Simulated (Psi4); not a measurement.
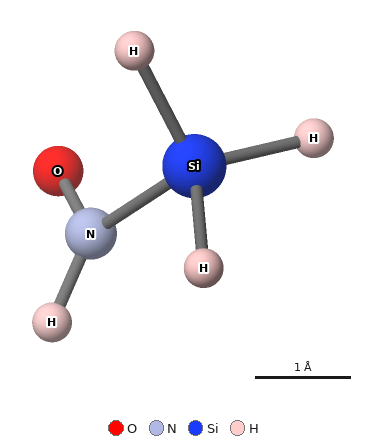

**Figure 1.** The input geometry (ball-and-stick view, seen at a tilt).

# Molecular dynamics of SiNH4O (part 1 of 2)

The run: molecular dynamics of SiNH4O, multiplicity 2, SMILES [O]N[SiH3]. Method and program: BLYP/6-31G**, UKS (Psi4 1.11).

The geometry comes from this level: GFN2-xTB.

Input file (run.py)
```python
import numpy as np
from ase.calculators.psi4 import Psi4
from ase.io import read
from ase import units
from ase.md.velocitydistribution import MaxwellBoltzmannDistribution, Stationary
from ase.md.verlet import VelocityVerlet

atoms = read('h4nosi.xyz')
calc = Psi4(atoms=atoms, method='blyp', basis='6-31G**', memory='1600MB', num_threads=1, charge=0, multiplicity=2, label='psi4-calc', reference='uks')
atoms.calc = calc

MaxwellBoltzmannDistribution(atoms, temperature_K=1000.0, rng=np.random.default_rng(635))
Stationary(atoms)
dyn = VelocityVerlet(atoms, 1.0 * units.fs)
def show():
    ep, ek = atoms.get_potential_energy(), atoms.get_kinetic_energy()
    print(f'step {dyn.nsteps:3d}  Epot {ep:14.6f}  Ekin {ek:9.6f}  Etot {ep + ek:14.6f} eV  T {atoms.get_temperature():7.1f} K')
dyn.attach(show)
dyn.run(15)
```

File h4nosi.xyz
```
7
H4NOSi
O     -0.319550    -1.681360     0.963970
N     -0.466220    -0.878510    -0.025620
Si     0.335030     0.684380    -0.030540
H     -1.070320    -1.232130    -0.770820
H     -0.101510     1.229980    -1.314450
H     -0.150000     1.433580     1.125080
H      1.772560     0.444060     0.052370
```

Command:
```bash
python run.py
```

Log
```
gradient() will perform analytic gradient computation.

   => Loading Basis Set <=

    Name: 6-31G**
    Role: ORBITAL
    Keyword: BASIS

         ---------------------------------------------------------
                                   SCF
                              UKS Reference
                        1 Threads,   1525 MiB Core
         ---------------------------------------------------------

  ==> Geometry <==

    Molecular point group: c1
    Full point group: C1

    Geometry (in Angstrom), charge = 0, multiplicity = 2:

       Center              X                  Y                   Z               Mass
    ------------   -----------------  -----------------  -----------------  -----------------
         O           -0.185659221104    -1.322566810938     0.850357409594    15.994914619570
         N           -0.512492128739    -0.659506842651    -0.299382455993    14.003074004430
         SI           0.343698042143     0.974522353526    -0.274208928938    27.976926534650
         H           -1.235561458285    -1.025464770284    -0.976181429536     1.007825032230
         H           -0.009544581769     1.966027657011    -1.279107645221     1.007825032230
         H            0.103977501290     1.602944419282     1.015801299861     1.007825032230
         H            1.667463669571     0.557552851038    -0.484617461693     1.007825032230

  Running in c1 symmetry.

  Rotational constants: A =      1.04173  B =      0.19627  C =      0.17503 [cm^-1]
  Rotational constants: A =  31230.41507  B =   5884.00748  C =   5247.25212 [MHz]
  Nuclear repulsion =  105.494489139482155

  Charge       = 0
  Multiplicity = 2
  Electrons    = 33
  Nalpha       = 17
  Nbeta        = 16

  ==> Algorithm <==

  SCF Algorithm Type is DF.
  DIIS enabled.
  MOM disabled.
  Fractional occupation disabled.
  Guess Type is SAD.
  Energy threshold   = 1.00e-08
  Density threshold  = 1.00e-08
  Integral threshold = 1.00e-12

  ==> Primary Basis <==

  Basis Set: 6-31G**
    Blend: 6-31G**
    Number of shells: 32
    Number of basis functions: 69
    Number of Cartesian functions: 69
    Spherical Harmonics?: false
    Max angular momentum: 2

  ==> DFT Potential <==

   => LibXC <=

    Version 7.1.2

   => Composite Functional: BLYP <=

    BLYP GGA Exchange-Correlation Functional

    Deriv               =              1
    GGA                 =           TRUE
    Meta                =          FALSE

    Exchange Hybrid     =          FALSE
    MP2 Hybrid          =          FALSE

   => Exchange Functionals <=

    1.0000     XC_GGA_X_B88

   => Correlation Functionals <=

    1.0000     XC_GGA_C_LYP

   => LibXC Density Thresholds  <==

    XC_GGA_C_LYP:  1.00E-14
    XC_GGA_X_B88:  1.00E-15

   => Molecular Quadrature <=

    Radial Scheme          =       TREUTLER
    Pruning Scheme         =           NONE
    Nuclear Scheme         =       TREUTLER

    Blocking Scheme        =         OCTREE
    BS radius alpha        =              1
    Pruning alpha          =              1
    Radial Points          =             75
    Spherical Points       =            302
    Total Points           =         152269
    Total Blocks           =           1217
    Max Points             =            256
    Max Functions          =             68
    Weights Tolerance      =       1.00E-15

   => Loading Basis Set <=

    Name: (6-31G** AUX)
    Role: JKFIT
    Keyword: DF_BASIS_SCF

  ==> Integral Setup <==

  DFHelper Memory: AOs need 0.016 GiB; user supplied 0.868 GiB.
  SCF_SUBTYPE=INCORE selected. In-core MEM_DF algorithm will be used.
  Using in-core AOs.

  ==> MemDFJK: Density-Fitted J/K Matrices <==

    J tasked:                   Yes
    K tasked:                    No
    wK tasked:                   No
    Memory [MiB]:               888
    Algorithm:                 Core
    Schwarz Cutoff:           1E-12
    Mask sparsity (%):       0.4201
    Fitting Condition:        1E-10

   => Auxiliary Basis Set <=

  Basis Set: (6-31G** AUX)
    Blend: CC-PVDZ-JKFIT
    Number of shells: 120
    Number of basis functions: 392
    Number of Cartesian functions: 392
    Spherical Harmonics?: false
    Max angular momentum: 3

  Cached 100.0% of DFT collocation blocks in 0.250 [GiB].

  Minimum eigenvalue in the overlap matrix is 9.0133170616E-03.
  Reciprocal condition number of the overlap matrix is 1.5351994720E-03.
    Using symmetric orthogonalization.

  ==> Pre-Iterations <==

  SCF Guess: Superposition of Atomic Densities via on-the-fly atomic UHF (no occupation information).

   -------------------------
    Irrep   Nso     Nmo
   -------------------------
     A         69      69
   -------------------------
    Total      69      69
   -------------------------

  ==> Iterations <==

                           Total Energy        Delta E     RMS |[F,P]|

   @DF-UKS iter SAD:  -421.19484052467243   -4.21195e+02   0.00000e+00
   @DF-UKS iter   1:  -421.57829585416886   -3.83455e-01   7.96023e-03 ADIIS/DIIS
   @DF-UKS iter   2:  -421.32843715888475    2.49859e-01   1.31499e-02 ADIIS/DIIS
   @DF-UKS iter   3:  -421.71904432164786   -3.90607e-01   2.11437e-03 ADIIS/DIIS
   @DF-UKS iter   4:  -421.72253932743456   -3.49501e-03   2.25148e-03 ADIIS/DIIS
   @DF-UKS iter   5:  -421.73186416146820   -9.32483e-03   3.96653e-04 ADIIS/DIIS
   @DF-UKS iter   6:  -421.73223828105472   -3.74120e-04   8.48440e-05 DIIS
   @DF-UKS iter   7:  -421.73225724310316   -1.89620e-05   1.42972e-05 DIIS
   @DF-UKS iter   8:  -421.73225775315041   -5.10047e-07   2.73310e-06 DIIS
   @DF-UKS iter   9:  -421.73225777963961   -2.64892e-08   7.86668e-07 DIIS
   @DF-UKS iter  10:  -421.73225778153710   -1.89749e-09   2.38790e-07 DIIS
   @DF-UKS iter  11:  -421.73225778173821   -2.01112e-10   5.79828e-08 DIIS
   @DF-UKS iter  12:  -421.73225778174759   -9.37916e-12   9.51676e-09 DIIS
  Energy and wave function converged.

  ==> Post-Iterations <==

   Electrons on quadrature grid:
      Nalpha   =   16.9999965577 ; deviation = -3.442e-06
      Nbeta    =   15.9999973043 ; deviation = -2.696e-06
      Ntotal   =   32.9999938619 ; deviation = -6.138e-06

   @Spin Contamination Metric:   2.097462138E-03
   @S^2 Expected:                7.500000000E-01
   @S^2 Observed:                7.520974621E-01
   @S   Expected:                5.000000000E-01
   @S   Observed:                5.000000000E-01

    Orbital Energies [Eh]
    ---------------------

    Alpha Occupied:

       1A    -65.507180     2A    -18.819594     3A    -14.106936
       4A     -5.079324     5A     -3.499480     6A     -3.497343
       7A     -3.496148     8A     -0.942643     9A     -0.679460
      10A     -0.511843    11A     -0.427025    12A     -0.373290
      13A     -0.362568    14A     -0.315142    15A     -0.308714
      16A     -0.206312    17A     -0.171185

    Alpha Virtual:

      18A     -0.027865    19A      0.039186    20A      0.054535
      21A      0.064665    22A      0.107060    23A      0.143745
      24A      0.174461    25A      0.202102    26A      0.210762
      27A      0.265647    28A      0.478485    29A      0.490051
      30A      0.584174    31A      0.608018    32A      0.642849
      33A      0.692258    34A      0.717942    35A      0.747857
      36A      0.851243    37A      0.872059    38A      0.896650
      39A      0.985526    40A      1.044847    41A      1.080127
      42A      1.104525    43A      1.125903    44A      1.295072
      45A      1.375606    46A      1.534612    47A      1.714027
      48A      1.776541    49A      1.844691    50A      1.899443
      51A      1.943462    52A      2.011242    53A      2.029482
      54A      2.042787    55A      2.143386    56A      2.166033
      57A      2.180324    58A      2.267978    59A      2.284275
      60A      2.467772    61A      2.482952    62A      2.658870
      63A      2.706672    64A      2.757763    65A      2.784960
      66A      2.964673    67A      3.152518    68A      3.492823
      69A      3.755236

    Beta Occupied:

       1A    -65.507241     2A    -18.805856     3A    -14.099454
       4A     -5.079389     5A     -3.499620     6A     -3.497399
       7A     -3.496195     8A     -0.919484     9A     -0.656522
      10A     -0.509297    11A     -0.417463    12A     -0.362501
      13A     -0.339151    14A     -0.314495    15A     -0.281240
      16A     -0.193219

    Beta Virtual:

      17A     -0.110583    18A     -0.023907    19A      0.042446
      20A      0.058031    21A      0.068195    22A      0.108427
      23A      0.154731    24A      0.175989    25A      0.203205
      26A      0.211600    27A      0.268429    28A      0.480689
      29A      0.497480    30A      0.585771    31A      0.610226
      32A      0.645014    33A      0.695334    34A      0.739181
      35A      0.752524    36A      0.861337    37A      0.900722
      38A      0.921026    39A      0.990921    40A      1.051214
      41A      1.083464    42A      1.109562    43A      1.130755
      44A      1.306974    45A      1.397035    46A      1.557577
      47A      1.741087    48A      1.807084    49A      1.858173
      50A      1.900537    51A      1.949654    52A      2.013435
      53A      2.037170    54A      2.059131    55A      2.146759
      56A      2.168402    57A      2.182672    58A      2.289682
      59A      2.294648    60A      2.476759    61A      2.494271
      62A      2.663985    63A      2.711395    64A      2.766688
      65A      2.786701    66A      2.965441    67A      3.158065
      68A      3.519440    69A      3.771668

    Final Occupation by Irrep:
              A
    DOCC [    16 ]
    SOCC [     1 ]
    NA   [    17 ]
    NB   [    16 ]

  @DF-UKS Final Energy:  -421.73225778174759

   => Energetics <=

    Nuclear Repulsion Energy =            105.4944891394821553
    One-Electron Energy =                -791.1311669282720231
    Two-Electron Energy =                 301.6769169830478745
    DFT Exchange-Correlation Energy =     -37.7724969760056553
    Empirical Dispersion Energy =           0.0000000000000000
    VV10 Nonlocal Energy =                  0.0000000000000000
    Total Energy =                       -421.7322577817475917

  UHF NO Occupations:
  HONO-2 :   15  A 1.9997849
  HONO-1 :   16  A 1.9995319
  HONO-0 :   17  A 1.0000000
  LUNO+0 :   18  A 0.0004681
  LUNO+1 :   19  A 0.0002151
  LUNO+2 :   20  A 0.0001663
  LUNO+3 :   21  A 0.0001402

Computation Completed

Properties will be evaluated at   0.000000,   0.000000,   0.000000 [a0]

Properties computed using the SCF density matrix

 Multipole Moments:

 ------------------------------------------------------------------------------------
     Multipole            Electronic (a.u.)      Nuclear  (a.u.)        Total (a.u.)
 ------------------------------------------------------------------------------------

 L = 1.  Multiply by 2.5417464519 to convert [e a0] to [Debye]
 Dipole X            :         -0.8115431            0.5015126           -0.3100305
 Dipole Y            :         -2.3535752            2.9239557            0.5703805
 Dipole Z            :          0.7631018           -1.6173186           -0.8542168
 Magnitude           :                                                    1.0729116

 ------------------------------------------------------------------------------------

	total time  =          4 seconds =       0.07 minutes

         ------------------------------------------------------------
                                   SCF GRAD
         ------------------------------------------------------------

  ==> Geometry <==

    Molecular point group: c1
    Full point group: C1

    Geometry (in Angstrom), charge = 0, multiplicity = 2:
```

The Psi4 run behind this (7 atoms in its input) took 69 s of wall time on one thread of AMD EPYC 9R45 (Zen 5). The host was shared, so the time is rough.
